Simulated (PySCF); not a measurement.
```xyz
16
charge 0, multiplicity 1
Cu    0.0076   -0.0415    1.7816
P    -0.0169   -0.0788    4.0007
H    -1.0032   -0.8453    4.6756
H    -0.1924    1.1320    4.7212
H     1.1153   -0.5592    4.7102
C     0.0082    0.0005   -0.1297
C    -1.1846   -0.0728   -0.8756
C    -1.1950   -0.0466   -2.2715
C     0.0029    0.0552   -2.9776
C     1.2033    0.1299   -2.2726
C     1.1980    0.1023   -0.8766
H    -2.1479   -0.1529   -0.3597
H    -2.1443   -0.1055   -2.8127
H     0.0009    0.0760   -4.0709
H     2.1506    0.2096   -2.8146
H     2.1631    0.1630   -0.3615
```

Work out the structure from the coordinates.

Formula C6H8CuP. As SMILES it reads `[PH3]->[Cu][c]1ccccc1`. Coordination: 1 Cu linear; 1 P tetrahedral; 6 C trigonal planar.

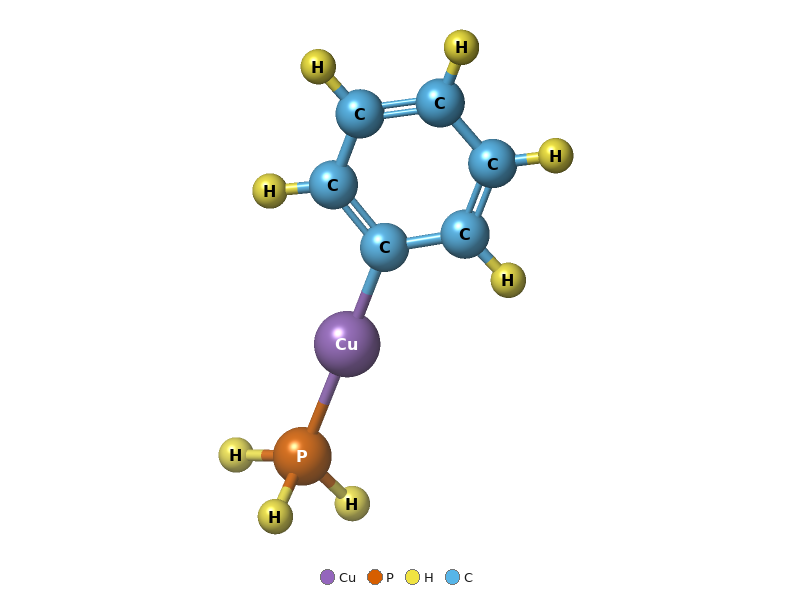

(Drawn from a calculation with PySCF.)

Time and hardware: the TDDFT CAM-B3LYP/def2-SVPD run behind this (16 atoms in its input) took 99 s on one thread of Arm Neoverse V2, with a peak memory of 1.4 GiB. The host was shared with other jobs.
